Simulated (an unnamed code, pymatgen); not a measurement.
# Cu2BiPb2, a series: the Pb site 2 moved along a free direction

Space group I4/mmm (no. 139), a = 3.3931 Å, c = 19.9596 Å.

```
site  atom    x  y       z
  2a    Bi    0  0       0
  4e    Pb    0  0  0.3668
  4d    Cu  1/2  0     1/4
```

The structure is made up (other elements in a known structure type) and was relaxed with DFT (PBEsol) in that symmetry; it need not be stable.

Simulated with pymatgen: kinematic powder X-ray diffraction, neutral independent atoms without anomalous dispersion, Lorentz-polarisation factor of an unpolarised beam without monochromator; no thermal factor.

Radiation: Cu Kα (mean) X-rays, λ = 1.54184 Å; lines of intensity 0.1 or more. Sites are counted in the order of the table. The series: the Pb site 2 moved along a free direction, symmetry kept. The site goes to (0.0000, 0.0000, 0.3662); (0.0000, 0.0000, 0.3645) at the smallest and largest shift.

Line positions don't change along the series; relative intensities do.

| 2θ (°) | hkl | shift (Å) = 0 | 0.0117 | 0.0468 |
| --- | --- | --- | --- | --- |
| 8.86 | 002 | 0.6 | 0.4 | <0.1 |
| 17.77 | 004 | 0.8 | 0.7 | 0.6 |
| 26.65 | 101 | 2.0 | 2.0 | 1.7 |
| 26.80 | 006 | 4.0 | 4.3 | 5.3 |
| 29.55 | 103 | 100.0 | 100.0 | 100.0 |
| 34.70 | 105 | 39.2 | 37.6 | 33.0 |
| 36.00 | 008 | 27.1 | 26.4 | 24.5 |
| 37.48 | 110 | 21.4 | 21.2 | 20.6 |
| 38.59 | 112 | 15.8 | 15.4 | 14.1 |
| 41.36 | 107 | 4.0 | 4.1 | 4.5 |
| 41.77 | 114 | 15.2 | 15.0 | 14.2 |
| 45.44 | 0 0 10 | 0.5 | 0.6 | 0.9 |
| 46.68 | 116 | 22.1 | 22.7 | 24.5 |
| 49.07 | 109 | 0.5 | 0.7 | 1.4 |
| 52.95 | 118 | 14.3 | 13.9 | 12.5 |
| 54.05 | 200 | 18.7 | 18.5 | 18.0 |
| 57.37 | 204 | 0.2 | 0.2 | 0.2 |
| 57.61 | 1 0 11 | 20.3 | 20.3 | 20.2 |
| 60.32 | 1 1 10 | 0.9 | 0.7 | 0.3 |
| 61.26 | 211 | 0.4 | 0.4 | 0.3 |
| 61.34 | 206 | 1.9 | 2.0 | 2.5 |
| 62.81 | 213 | 24.8 | 24.8 | 24.8 |
| 65.47 | 0 0 14 | 1.2 | 1.2 | 1.5 |
| 65.85 | 215 | 12.8 | 12.3 | 10.8 |
| 66.67 | 208 | 18.2 | 17.7 | 16.4 |
| 66.89 | 1 0 13 | 2.3 | 2.0 | 1.1 |
| 68.66 | 1 1 12 | 2.1 | 1.9 | 1.4 |

Among lines that reach an intensity of 2 and stay in both lists, at shift (Å) = 0.0468 006 rises most in proportion (4.0 to 5.3) and 1 0 13 falls most (2.3 to 1.1). Each list is scaled to its own strongest line, so a change of that line moves all others; ratios of lines are what counts.

Q: Read shift (Å) from I(006) = 4.64, I(1 0 13) = 1.64.

The ratio I(006)/I(1 0 13) runs 1.708 at 0, 2.183 at 0.0117, 4.926 at 0.0468. The sample's 2.829 interpolates to 0.023 on a logarithmic scale of the ratio; the value used was 0.0234.

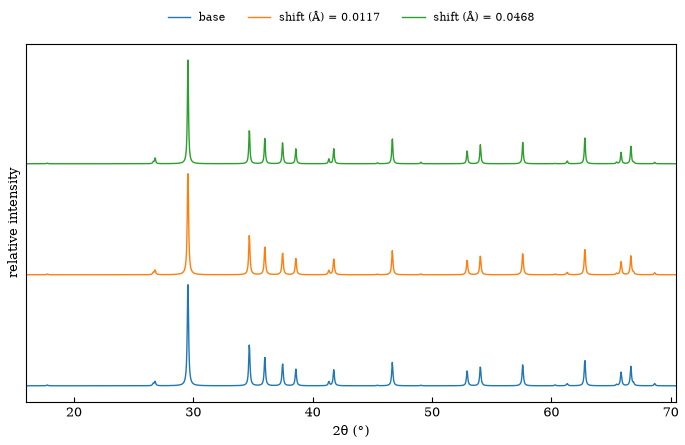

The series, stacked from the base upward.

Wall times in the study that this comes from, which may hold more runs than are used here (Cu2BiPb2), all on 4 threads of Intel Xeon Platinum 8259CL at 2.50GHz (Skylake/Cascade Lake), shared host:

| program | run | level | atoms | k-mesh | cutoff | runs | wall time |
| --- | --- | --- | --- | --- | --- | --- | --- |
| pymatgen | X-ray powder pattern | – | – | – | – | 4 | 2.5 to 3.2 s each |
| unnamed code | cell relaxation | PBEsol, spin-polarised | 5 | 8×8×8 | 420 eV | 1 | 8.3 min |

[Logs are printed without paths, hosts, clocks, repeated set-up lines and the standing remarks that a program may print on its own settings, such as how far it seeks lower states.]

[A formula made up here can match a known compound.]
